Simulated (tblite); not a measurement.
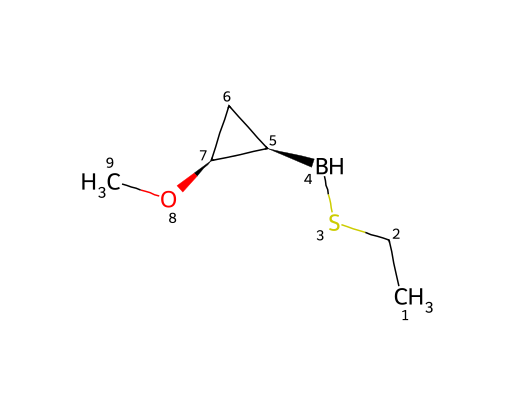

A structural formula, with wedges where it has stereocentres; small numbers name the atoms. The configuration is that of a computed structure (GFN2-xTB).

**Assign CIP descriptors.**

C5: R; C7: S.

**Give a SMILES with the stereochemistry.**

CCSB[C@@H]1C[C@@H]1OC

The GFN2-xTB harmonic vibrations run behind this (22 atoms in its input) took 3.2 s of wall time on one thread of Intel Xeon at 2.5 GHz, with a peak memory of 0.18 GiB. The host was shared with other jobs, which can slow a run.
